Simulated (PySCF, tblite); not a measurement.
# C5H13N: protonation

What do calculations give for the protonation of C5H13N (`CCC(C)(C)N`)?

Computed with tblite 0.8.0 and PySCF 2.14.0 and routines of our own; the level stands in each step. Atoms count from 0.

## (1) The system as given

19 atoms, charge 0, multiplicity 1; geometry from: start built from the parent or by distance geometry.

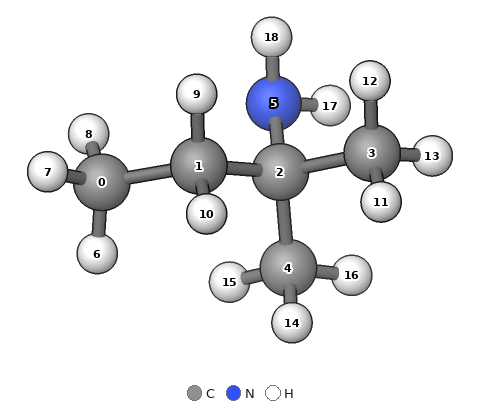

The starting geometry (carbon grey, nitrogen blue, hydrogen white).

## (2) Optimising the geometry with GFN2-xTB

Job settings and geometry (Å):

```
{"job": {"kind": "relax", "xc": "GFN2-xTB", "basis": "xTB"}, "charge": 0, "multiplicity": 1}
C      1.885300    -0.991400     0.502100
C      0.970200     0.260600     0.569200
C     -0.400600     0.103800    -0.050000
C     -1.191500     1.444500     0.106600
C     -0.327300    -0.221100    -1.537900
N     -1.179500    -0.963700     0.600800
H      2.110700    -1.230400    -0.540500
H      2.825900    -0.789900     1.032700
H      1.407100    -1.860900     0.975300
H      0.861000     0.516100     1.657200
H      1.508100     1.084200     0.115300
H     -0.677500     2.252000    -0.367000
H     -1.306900     1.692600     1.203400
H     -2.188400     1.367300    -0.311500
H      0.273300     0.545900    -2.076200
H      0.121800    -1.197400    -1.705200
H     -1.314200    -0.223300    -2.015100
H     -2.113100    -1.031100     0.218300
H     -1.284000    -0.739400     1.607700
```

Run with:

```bash
OMP_NUM_THREADS=1 python redox_run.py task.json out
```

One launch serves the whole session: the jobs run in the order shown.

What it wrote:

```text
step      E/eV     max force
  0    -550.98302    1.705
  1    -551.08813    0.434
  2    -551.09699    0.182
  3    -551.10299    0.188
  4    -551.10838    0.166
  5    -551.11214    0.161
  6    -551.11541    0.132
  7    -551.11823    0.118
  8    -551.12053    0.095
  9    -551.12221    0.089
 10    -551.12380    0.090
 11    -551.12563    0.106
 12    -551.12758    0.106
 13    -551.12924    0.080
 14    -551.13050    0.081
 15    -551.13151    0.078
 16    -551.13227    0.074
 17    -551.13268    0.045
 18    -551.13288    0.034
 19    -551.13305    0.030
 20    -551.13325    0.041
 21    -551.13351    0.042
 22    -551.13380    0.048
 23    -551.13409    0.047
 24    -551.13441    0.047
 25    -551.13477    0.053
 26    -551.13515    0.049
 27    -551.13554    0.061
 28    -551.13587    0.053
 29    -551.13613    0.040
 30    -551.13632    0.034
 31    -551.13649    0.033
 32    -551.13664    0.035
 33    -551.13676    0.023
 34    -551.13683    0.018
 35    -551.13688    0.017
 36    -551.13692    0.017
 37    -551.13697    0.017
 38    -551.13701    0.016
 39    -551.13704    0.014
 40    -551.13706    0.012
 41    -551.13710    0.014
 42    -551.13714    0.016
 43    -551.13718    0.016
 44    -551.13721    0.013
 45    -551.13723    0.013
 46    -551.13726    0.013
 47    -551.13728    0.011
 48    -551.13730    0.008
```

Relaxation path: (not every step is listed)

```
step  energy from step 0 (eV)  largest force (eV/Å)
   0                   0.0000                1.7049
   1                  -0.1051                0.4337
   2                  -0.1140                0.1820
   3                  -0.1200                0.1882
   4                  -0.1254                0.1659
   5                  -0.1291                0.1613
   6                  -0.1324                0.1320
   7                  -0.1352                0.1178
   8                  -0.1375                0.0953
  11                  -0.1426                0.1059
  14                  -0.1475                0.0807
  17                  -0.1497                0.0448
  20                  -0.1502                0.0413
  23                  -0.1511                0.0473
  26                  -0.1521                0.0485
  29                  -0.1531                0.0399
  32                  -0.1536                0.0350
  35                  -0.1539                0.0175
  38                  -0.1540                0.0160
  41                  -0.1541                0.0140
  43                  -0.1542                0.0156
  44                  -0.1542                0.0133
  45                  -0.1542                0.0125
  46                  -0.1542                0.0133
  47                  -0.1543                0.0112
  48                  -0.1543                0.0081
```

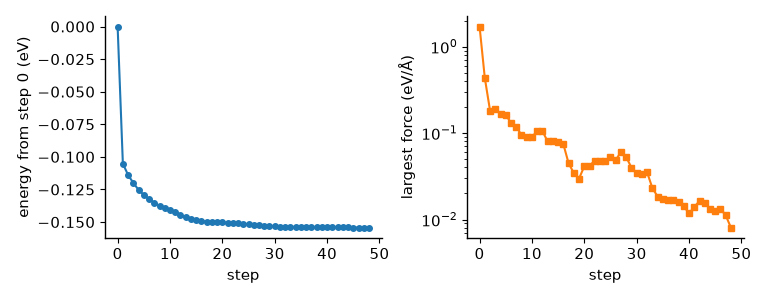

Energy and largest force along the relaxation.

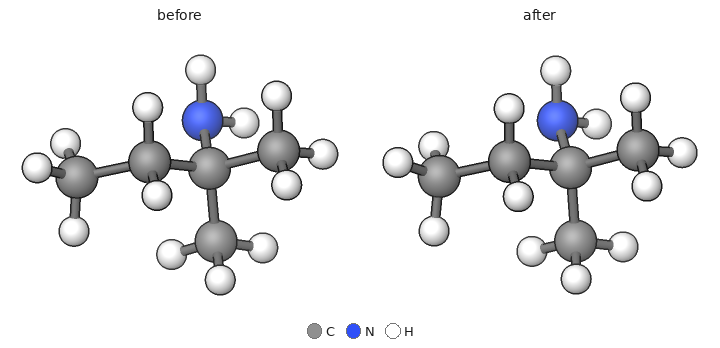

The geometry before (left) and after (right).

Distances of close pairs at the start and the end, largest changes first:

```
  bond  before (Å)  after (Å)  change (Å)
C3–H12       1.130      1.089      -0.041
 C1–H9       1.123      1.093      -0.030
 C0–C1       1.552      1.524      -0.028
 C1–C2       1.512      1.539      +0.027
C4–H14       1.113      1.087      -0.026
 C2–C3       1.564      1.540      -0.024
N5–H18       1.037      1.015      -0.022
C3–H11       1.068      1.087      +0.019
```

The next job starts from the end point, and lists it.

## (3) Harmonic vibrations with GFN2-xTB

Job settings and geometry (Å):

```
{"job": {"kind": "ir", "xc": "GFN2-xTB", "basis": "xTB"}, "charge": 0, "multiplicity": 1}
C      1.827477    -0.977563     0.494076
C      0.979082     0.285710     0.576624
C     -0.419061     0.128067    -0.047432
C     -1.188618     1.451305     0.121518
C     -0.322555    -0.212922    -1.536094
N     -1.088755    -0.983514     0.620510
H      2.129778    -1.179133    -0.529600
H      2.725177    -0.865348     1.097709
H      1.257731    -1.825699     0.862214
H      0.853161     0.558396     1.627834
H      1.494442     1.111119     0.081831
H     -0.679343     2.261091    -0.395102
H     -1.269356     1.713637     1.175772
H     -2.193913     1.361122    -0.288301
H      0.319407     0.498574    -2.048387
H      0.079837    -1.213132    -1.661759
H     -1.308842    -0.181721    -1.995001
H     -2.009237    -1.130424     0.220918
H     -1.206022    -0.781064     1.607748
```

What it wrote:

```text
mode    cm-1     km/mol
  1     102.6      0.50
  2     182.8      0.53
  3     208.3      2.36
  4     230.2      0.31
  5     262.7     13.39
  6     270.8     32.53
  7     329.8      1.89
  8     357.2      2.29
  9     411.8      0.19
 10     436.7      1.25
 11     499.3      5.34
 12     770.0      0.58
 13     816.8      5.32
 14     919.8     57.13
 15     934.7     39.78
 16     954.8     32.33
 17     977.6      0.62
 18    1005.3     11.33
 19    1021.4     11.38
 20    1072.4     13.86
 21    1083.0      2.97
 22    1108.9      4.21
 23    1185.4     75.18
 24    1229.3     11.95
 25    1281.0     30.34
 26    1322.3     18.86
 27    1345.9      2.52
 28    1397.6      6.38
 29    1405.8      1.48
 30    1413.5      4.24
 31    1483.4      0.69
 32    1489.5      0.60
 33    1494.5      1.96
 34    1500.1      2.18
 35    1504.1      1.42
 36    1505.1      4.05
 37    1517.1      0.13
 38    1565.6     27.92
 39    2957.5     47.19
 40    2979.8     35.36
 41    3009.7     37.58
 42    3015.8     38.65
 43    3024.3     61.80
 44    3032.2     57.69
 45    3034.0     17.28
 46    3042.9     47.48
 47    3049.1     38.27
 48    3058.3     20.81
 49    3063.1     30.41
 50    3389.9     14.68
 51    3418.5     14.15
ZPE 458.602  H(298)-E 482.849  G(298)-E 376.659 kJ/mol  S 356.16 J/(mol K)
```

Which atoms move in the most intense modes:

```
cm⁻¹  km/mol                         atoms
 920    57.1    N5 18 %, H17 13 %, C2 11 %
 935    39.8  H15 21 %, H11 14 %, H18 14 %
1185    75.2             C2 48 %, H15 12 %
2958    47.2                       H9 81 %
3016    38.6            H12 53 %, H13 37 %
3024    61.8                      H16 86 %
3032    57.7                       H7 86 %
3043    47.5                      H14 83 %
```

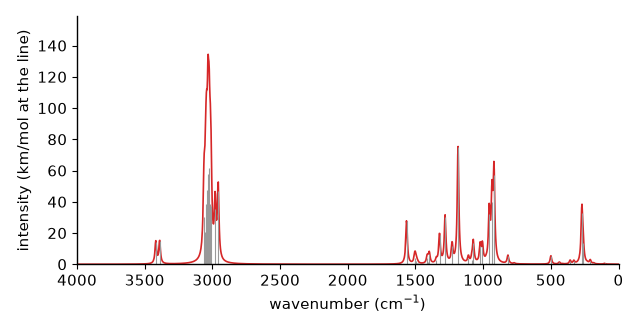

The infrared spectrum from these modes, unscaled. Lines are broadened to a width of 14 cm⁻¹ (Lorentzian).

## (4) Geometry optimisation at PBE0-D3(BJ)/def2-SVP

Settings changed since step 3:

```diff
@@ -1,2 +1,2 @@
-{"job": {"kind": "ir", "xc": "GFN2-xTB", "basis": "xTB"}, "charge": 0, "multiplicity": 1}
+{"job": {"xc": "PBE0", "basis": "def2-SVP", "d3": "d3bj", "grid": 1, "kind": "geom"}, "charge": 0, "multiplicity": 1}
 C      1.827477    -0.977563     0.494076
```

What it wrote:

```text
step   0  E = -252.63765197  max force = 0.014299
step   1  E = -252.63952431  max force = 0.002996
step   2  E = -252.63956112  max force = 0.000163
step   3  E = -252.63956375  max force = 0.000172
optimisation converged
```

It took 37 s on 1 thread of Arm Neoverse V1, shared host; peak memory 0.69 GiB.

Along the way:

```
step  energy from step 0 (eV)  largest force component (eV/Å)
   0                   0.0000                          0.7353
   1                  -0.0509                          0.1541
   2                  -0.0520                          0.0084
   3                  -0.0520                          0.0088
```

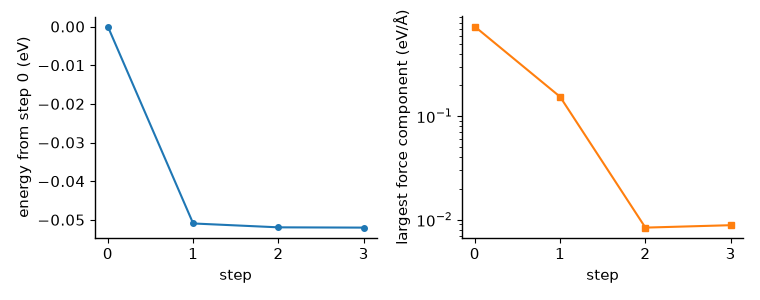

Energy and force, step by step.

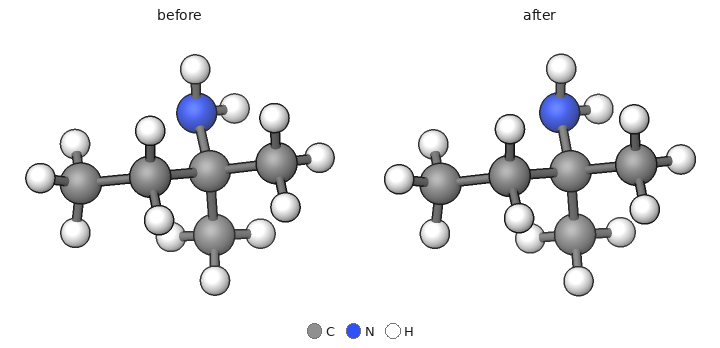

The geometry before (left) and after (right).

Close pairs (by a distance rule), those that changed most:

```
  bond  before (Å)  after (Å)  change (Å)
C3–H11       1.087      1.102      +0.015
 C0–H6       1.086      1.101      +0.014
C4–H16       1.088      1.102      +0.014
C4–H14       1.087      1.101      +0.014
 C0–H8       1.086      1.100      +0.014
C4–H15       1.085      1.099      +0.013
C3–H12       1.089      1.102      +0.013
 C0–H7       1.088      1.100      +0.013
```

The final coordinates are the input of the step that follows.

```
                         at the end point                value
  point group (found at 0.08 Å tolerance)                   C1
rotational constants (GHz, main isotopes)  4.451, 2.578, 2.535
                        dipole moment (D)                 1.22
```

## (5) Harmonic vibrations (C₅H₁₃N): PBE0-D3(BJ)/def2-SVP

Job settings and geometry (Å):

```
{"job": {"xc": "PBE0", "basis": "def2-SVP", "d3": "d3bj", "grid": 2, "kind": "hessian"}, "charge": 0, "multiplicity": 1}
C      1.836944    -1.003101     0.488742
C      0.975381     0.244914     0.586675
C     -0.423903     0.129601    -0.044374
C     -1.148284     1.471734     0.118049
C     -0.331409    -0.218650    -1.528909
N     -1.130356    -0.961919     0.623915
H      2.140504    -1.211575    -0.548447
H      2.756738    -0.895563     1.083312
H      1.281458    -1.877742     0.856907
H      0.836757     0.510891     1.650698
H      1.493234     1.106139     0.130927
H     -0.621215     2.289081    -0.400007
H     -1.226719     1.745583     1.183005
H     -2.169284     1.414819    -0.292942
H      0.272169     0.523021    -2.073755
H      0.116114    -1.212134    -1.670611
H     -1.334395    -0.234137    -1.986133
H     -2.051877    -1.084569     0.206565
H     -1.292811    -0.719509     1.600890
```

What it wrote:

```text
coarse grid: 14552 points
cycle   1  E = -252.5436662781  dE =  2.937e-01  |g| = 4.780e-01  |ddm| = 4.055e+00
cycle   2  E = -252.5279380986  dE =  1.573e-02  |g| = 5.542e-01  |ddm| = 1.129e+00
cycle   3  E = -252.6045476701  dE = -7.661e-02  |g| = 4.225e-02  |ddm| = 6.279e-01
cycle   4  E = -252.6048351505  dE = -2.875e-04  |g| = 2.285e-02  |ddm| = 6.336e-02
cycle   5  E = -252.6049555724  dE = -1.204e-04  |g| = 3.042e-03  |ddm| = 2.464e-02
cycle   6  E = -252.6049575725  dE = -2.000e-06  |g| = 7.724e-04  |ddm| = 3.976e-03
final grid: 136872 points
cycle   7  E = -252.6395297568  dE = -4.917e-05  |g| = 9.409e-03  |ddm| = 4.033e-02
cycle   8  E = -252.6395198734  dE =  9.883e-06  |g| = 1.134e-02  |ddm| = 2.275e-02
cycle   9  E = -252.6395533022  dE = -3.343e-05  |g| = 6.268e-04  |ddm| = 1.288e-02
cycle  10  E = -252.6395533847  dE = -8.244e-08  |g| = 2.176e-04  |ddm| = 9.085e-04
cycle  11  E = -252.6395533958  dE = -1.111e-08  |g| = 3.351e-05  |ddm| = 2.306e-04
cycle  12  E = -252.6395533960  dE = -2.294e-10  |g| = 1.433e-05  |ddm| = 5.959e-05
cycle  13  E = -252.6395533961  dE = -4.411e-11  |g| = 2.309e-06  |ddm| = 1.529e-05
converged SCF energy = -252.6395533961

mode    cm-1
  1     117.3
  2     214.9
  3     245.3
  4     263.9
  5     282.4
  6     291.6
  7     346.4
  8     372.7
  9     418.2
 10     451.8
 11     517.0
 12     746.1
 13     789.9
 14     860.6
 15     908.4
 16     932.4
 17     979.8
 18     990.9
 19    1009.6
 20    1076.7
 21    1081.0
 22    1128.4
 23    1212.6
 24    1248.2
 25    1309.8
 26    1344.9
 27    1367.9
 28    1383.9
 29    1392.5
 30    1399.7
 31    1447.9
 32    1450.3
 33    1460.0
 34    1466.2
 35    1474.0
 36    1480.8
 37    1488.6
 38    1630.6
 39    3036.2
 40    3040.1
 41    3053.4
 42    3060.8
 43    3093.3
 44    3133.4
 45    3136.4
 46    3142.2
 47    3148.5
 48    3166.8
 49    3171.3
 50    3519.2
 51    3604.8
ZPE 465.882  H(298)-E 489.438  G(298)-E 384.931 kJ/mol  S 350.52 J/(mol K)
```

Wall time 11 min (1 thread of Arm Neoverse V1, shared host); peak memory 2.1 GiB.

Zero-point energy 465.88 kJ/mol (xTB gave 458.60).

## (6) Single point (C₅H₁₃N): wB97X-D3(BJ)/def2-TZVP

Geometry: PBE0-D3(BJ)/def2-SVP.

Settings changed since step 5:

```diff
@@ -1,2 +1,2 @@
-{"job": {"xc": "PBE0", "basis": "def2-SVP", "d3": "d3bj", "grid": 2, "kind": "hessian"}, "charge": 0, "multiplicity": 1}
+{"job": {"kind": "sp", "xc": "wB97X", "basis": "def2-TZVP", "d3": "d3bj", "grid": 2}, "charge": 0, "multiplicity": 1}
 C      1.836944    -1.003101     0.488742
```

What it wrote:

```text
coarse grid: 14552 points
cycle   1  E = -253.3414604584  dE =  6.234e-01  |g| = 3.638e-01  |ddm| = 2.852e+00
cycle   2  E = -253.3630301288  dE = -2.157e-02  |g| = 2.588e-01  |ddm| = 5.323e-01
cycle   3  E = -253.3758231640  dE = -1.279e-02  |g| = 4.427e-02  |ddm| = 1.898e-01
cycle   4  E = -253.3762539196  dE = -4.308e-04  |g| = 1.562e-02  |ddm| = 5.314e-02
cycle   5  E = -253.3763093224  dE = -5.540e-05  |g| = 3.539e-03  |ddm| = 1.730e-02
cycle   6  E = -253.3763127769  dE = -3.455e-06  |g| = 5.936e-04  |ddm| = 6.236e-03
final grid: 136872 points
cycle   7  E = -253.3557954894  dE = -7.422e-05  |g| = 3.534e-03  |ddm| = 5.524e-02
cycle   8  E = -253.3557976726  dE = -2.183e-06  |g| = 2.278e-03  |ddm| = 8.779e-03
cycle   9  E = -253.3557988554  dE = -1.183e-06  |g| = 3.695e-04  |ddm| = 1.931e-03
cycle  10  E = -253.3557989014  dE = -4.606e-08  |g| = 1.419e-04  |ddm| = 1.120e-03
cycle  11  E = -253.3557989067  dE = -5.271e-09  |g| = 3.403e-05  |ddm| = 1.752e-04
converged SCF energy = -253.3557989067
```

Run time: 29 s. Hardware: 1 thread of Arm Neoverse V1, shared host; peak memory 1.1 GiB.

The fields below are evaluated on a grid from the run's orbitals.

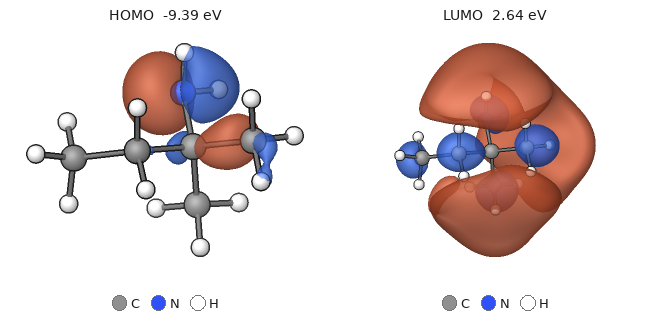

wB97X/def2-TZVP orbitals near the gap, drawn at the value that encloses 70 % of each; the two colours are the two signs.

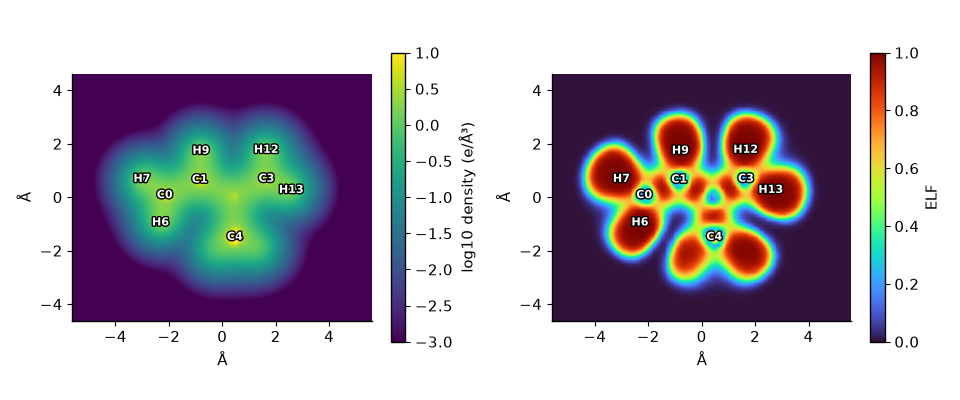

Density (left) and ELF (right) in a plane through or near 9 of the atoms.

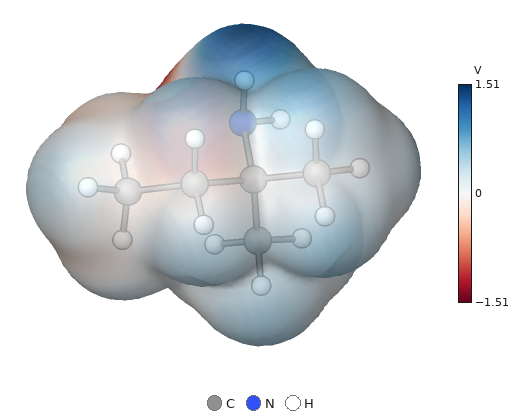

Electrostatic potential on the surface of density 0.002 e/bohr³; red is low, blue high. It runs from -1.51 V near N5 to 1.30 V near H17.

## (7) Optimising the geometry with GFN2-xTB

This step treats C5H14N+, `CCC(C)(C)[NH3+]`.

Job settings and geometry (Å):

```
{"job": {"kind": "relax", "xc": "GFN2-xTB", "basis": "xTB"}, "charge": 1, "multiplicity": 1}
C      1.853200    -1.009200     0.483500
C      0.964700     0.253600     0.563700
C     -0.406500     0.122000    -0.041200
C     -1.150800     1.486400     0.097400
C     -0.334600    -0.222500    -1.517600
N     -1.141400    -0.963600     0.615100
H      2.140900    -1.205700    -0.559500
H      2.768200    -0.886500     1.088300
H      1.290500    -1.884600     0.855700
H      0.827400     0.508200     1.656000
H      1.486300     1.102200     0.124100
H     -0.629700     2.282400    -0.400100
H     -1.237900     1.747900     1.199600
H     -2.161900     1.412900    -0.301800
H      0.264700     0.539900    -2.073200
H      0.109700    -1.210200    -1.649600
H     -1.333200    -0.228000    -1.983100
H     -2.055400    -1.096000     0.203100
H     -1.294900    -0.713600     1.609300
H     -0.189200    -0.944400     1.094300
```

What it wrote:

```text
step      E/eV     max force
  0    -551.25910    3.848
  1    -551.76983    3.074
  2    -552.34749    2.702
  3    -552.83976    3.426
  4    -553.18276    2.489
  5    -553.51259    1.095
  6    -553.57474    0.804
  7    -553.65027    0.609
  8    -553.68963    0.612
  9    -553.72610    0.416
 10    -553.73734    0.246
 11    -553.74298    0.186
 12    -553.74724    0.173
 13    -553.75214    0.168
 14    -553.75556    0.145
 15    -553.75917    0.133
 16    -553.76289    0.176
 17    -553.76652    0.168
 18    -553.76934    0.132
 19    -553.77154    0.103
 20    -553.77342    0.129
 21    -553.77502    0.116
 22    -553.77616    0.065
 23    -553.77696    0.057
 24    -553.77777    0.067
 25    -553.77877    0.088
 26    -553.77975    0.077
 27    -553.78042    0.057
 28    -553.78091    0.057
 29    -553.78148    0.074
 30    -553.78234    0.099
 31    -553.78342    0.106
 32    -553.78436    0.078
 33    -553.78497    0.043
 34    -553.78537    0.051
 35    -553.78575    0.043
 36    -553.78616    0.057
 37    -553.78661    0.056
 38    -553.78714    0.086
 39    -553.78779    0.101
 40    -553.78849    0.079
 41    -553.78910    0.053
 42    -553.78963    0.050
 43    -553.79014    0.067
 44    -553.79061    0.059
 45    -553.79095    0.037
 46    -553.79116    0.035
 47    -553.79136    0.034
 48    -553.79159    0.056
 49    -553.79182    0.037
 50    -553.79202    0.042
 51    -553.79222    0.036
 52    -553.79246    0.042
 53    -553.79269    0.039
 54    -553.79293    0.030
 55    -553.79311    0.032
 56    -553.79325    0.029
 57    -553.79335    0.026
 58    -553.79342    0.017
 59    -553.79346    0.014
 60    -553.79350    0.020
 61    -553.79357    0.026
 62    -553.79365    0.021
 63    -553.79371    0.023
 64    -553.79376    0.022
 65    -553.79383    0.026
 66    -553.79393    0.041
 67    -553.79406    0.037
 68    -553.79416    0.022
 69    -553.79423    0.019
 70    -553.79427    0.020
 71    -553.79431    0.017
 72    -553.79434    0.010
 73    -553.79436    0.011
 74    -553.79438    0.012
 75    -553.79440    0.016
 76    -553.79443    0.019
 77    -553.79447    0.012
 78    -553.79449    0.011
 79    -553.79452    0.015
 80    -553.79457    0.019
 81    -553.79462    0.020
 82    -553.79467    0.015
 83    -553.79470    0.017
 84    -553.79474    0.015
 85    -553.79478    0.020
 86    -553.79483    0.020
 87    -553.79486    0.013
 88    -553.79488    0.013
 89    -553.79490    0.012
 90    -553.79493    0.017
 91    -553.79496    0.019
 92    -553.79499    0.013
 93    -553.79502    0.014
 94    -553.79505    0.015
 95    -553.79509    0.021
 96    -553.79514    0.023
 97    -553.79520    0.017
 98    -553.79527    0.020
 99    -553.79535    0.025
100    -553.79542    0.024
101    -553.79547    0.014
102    -553.79550    0.011
103    -553.79552    0.009
```

Along the way: (not every step is listed)

```
step  energy from step 0 (eV)  largest force (eV/Å)
   0                   0.0000                3.8479
   1                  -0.5107                3.0743
   2                  -1.0884                2.7023
   3                  -1.5807                3.4261
   4                  -1.9237                2.4891
   5                  -2.2535                1.0945
   6                  -2.3156                0.8038
   7                  -2.3912                0.6090
   8                  -2.4305                0.6116
  17                  -2.5074                0.1678
  26                  -2.5207                0.0773
  35                  -2.5267                0.0430
  44                  -2.5315                0.0587
  53                  -2.5336                0.0394
  62                  -2.5345                0.0210
  71                  -2.5352                0.0166
  80                  -2.5355                0.0188
  89                  -2.5358                0.0116
  98                  -2.5362                0.0204
  99                  -2.5362                0.0252
 100                  -2.5363                0.0237
 101                  -2.5364                0.0141
 102                  -2.5364                0.0107
 103                  -2.5364                0.0085
```

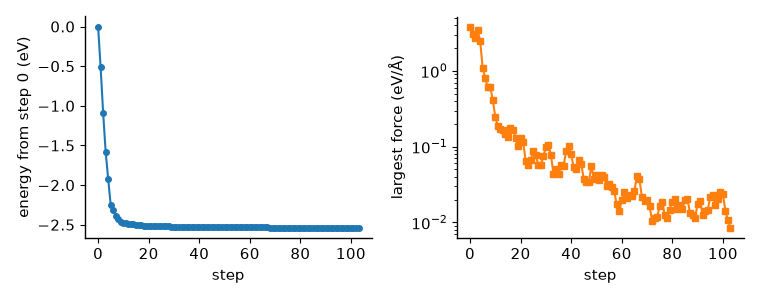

Energy and force, step by step.

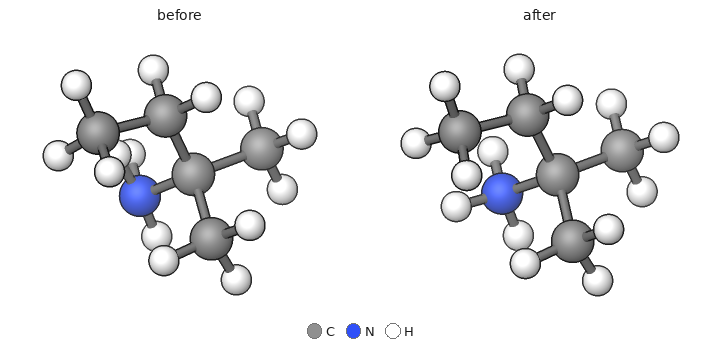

The geometry before (left) and after (right).

Distances of close pairs at the start and the end, largest changes first:

```
  bond  before (Å)  after (Å)  change (Å)
 C2–N5       1.466      1.524      +0.058
C3–H12       1.136      1.087      -0.049
 C2–C3       1.560      1.521      -0.039
 C1–H9       1.130      1.092      -0.038
N5–H19       1.066      1.029      -0.037
C4–H14       1.118      1.086      -0.032
 C1–C2       1.504      1.532      +0.028
 C0–C1       1.546      1.526      -0.020
```

The final coordinates are the input of the step that follows.

[end of part 1 of 2]
